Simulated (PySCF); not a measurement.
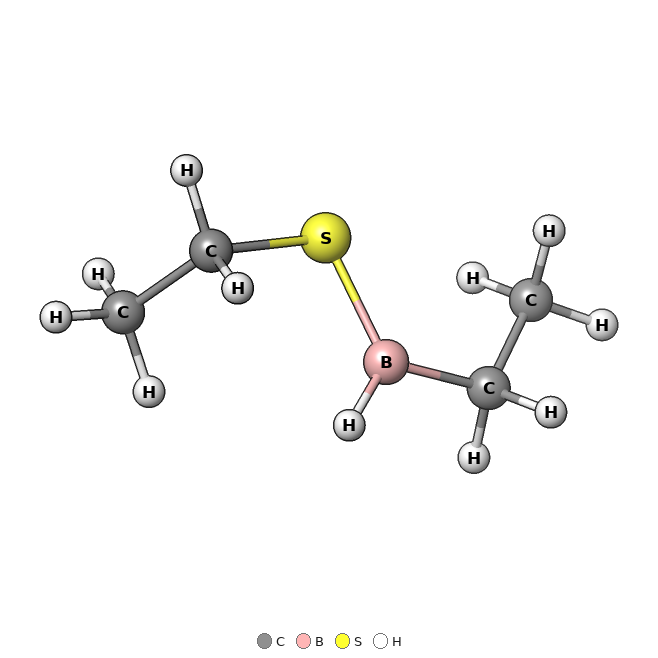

The geometry was computed by an optimisation with GFN2-xTB. No frequency run is at hand to confirm it as a minimum. Method: B3LYP/def2-SVPD, gas phase (PySCF 2.14.0). Excitations: vertical, linear response.

Predict the main results.

The species is C₄H₁₁BS (`CCBSCC`).
- dipole moment: 1.31 D
- HOMO energy (Kohn–Sham orbital): −7.32 eV
- LUMO energy (Kohn–Sham orbital): −0.80 eV
- HOMO–LUMO gap: 6.52 eV
- mean static polarisability: 86.5 bohr³
- lowest vertical singlet excitation: 6.00 eV
- its oscillator strength: 0.081

The geometry is semi-empirical. Around B such bond lengths and angles can be off by a tenth of an ångström or more and by several degrees, and values that hang on the shape move with them.

Run time: the TDDFT B3LYP/def2-SVPD run behind this (17 atoms in its input) took 56 s on one thread of AMD EPYC, with a peak memory of 0.85 GiB. The host was shared with other jobs, which can slow a run.
